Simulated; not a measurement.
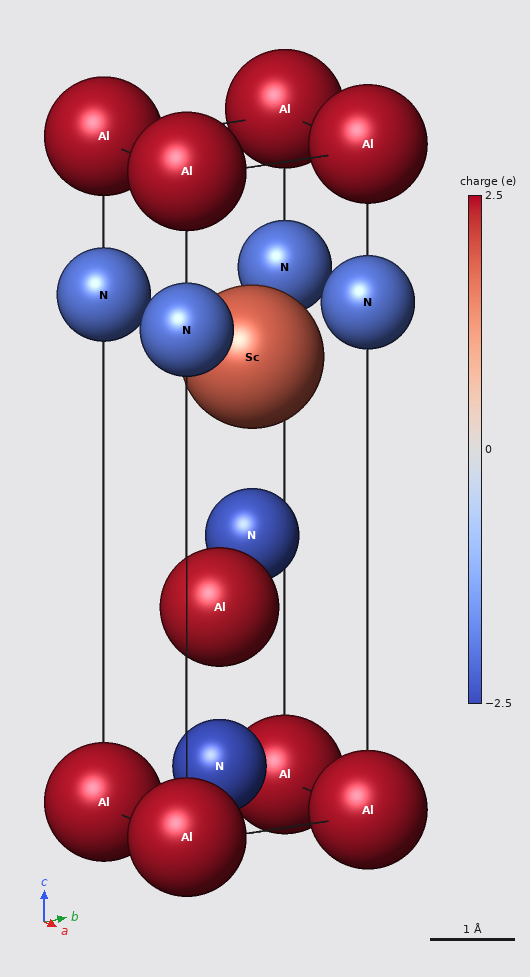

The figure gives a spheres-only picture of the atoms, viewed slightly off an axis. Atoms at the boundary of the simulation cell (the box) are drawn once for each face, edge or corner they touch. The atoms of this ScAl$_{2}$N$_{3}$ cell are coloured by their Bader charge.

All computed values are from the program, DFT PBE, scalar-relativistic, plane waves, PAW. Settings: a kinetic-energy cutoff of 420 eV, k-grid 12×12×4, Gaussian smearing of 0.02 eV, no spin polarisation.

Q: What do the colours say about charge transfer?

A: Most positive: Al; most negative: N. Charges: about Sc +1.8 e; Al +2.4 e; N -2.4 to -1.9 e.

It derives from a structure type filled with these elements by a generator (whether the compound takes this form wasn't checked). Earlier steps of the study may have refined or changed the cell and positions. A calculation with the program used it as input.

Time and hardware: the PBE single point behind this (6 atoms in its input) took 69 s (wall time) on one thread of Intel Xeon 6975P-C (Granite Rapids), with a peak memory of 0.53 GiB. The host was shared, so the time is rough. The program was a development build.
